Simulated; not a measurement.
```sh
dft run in.yaml --threads 2 --pin off --events-out ev --progress --plain --max-ram 4352MiB
```

```yaml
crystal:
  periodic: [false, false, false]
  atoms:
    - {symbol: B, position_ang: [-0.079261, 2.058393, -1.040202]}
    - {symbol: C, position_ang: [-0.032508, 0.726481, -0.366322]}
    - {symbol: C, position_ang: [0.003664, -0.355925, 0.181417]}
    - {symbol: C, position_ang: [0.055098, -1.644353, 0.832121]}
    - {symbol: H, position_ang: [0.190777, 2.154445, -2.200674]}
    - {symbol: H, position_ang: [-0.386972, 3.033957, -0.421793]}
    - {symbol: H, position_ang: [1.088884, -1.876652, 1.104342]}
    - {symbol: H, position_ang: [-0.295251, -2.436614, 0.165813]}
    - {symbol: H, position_ang: [-0.544433, -1.659733, 1.745297]}
basis:
  gaussian: {orbitals: def2-TZVPP}
hamiltonian: {xc: {name: wB97M-V}}
```

What structure does this define?

The molecule is C3H5B. Coordination: 1 B trigonal planar; 2 C linear; 1 C tetrahedral.

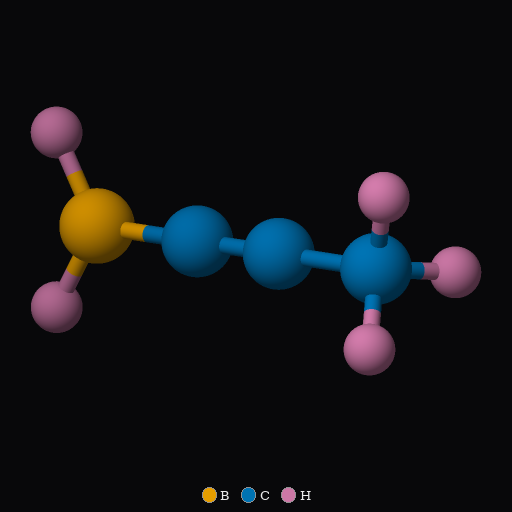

Run time: the wB97M-V/def2-TZVPP run behind this (9 atoms in its input) needed 7 s of wall time on 2 threads of Intel Xeon Platinum 8259CL. The host was shared, so the time is rough. The program was a development build.
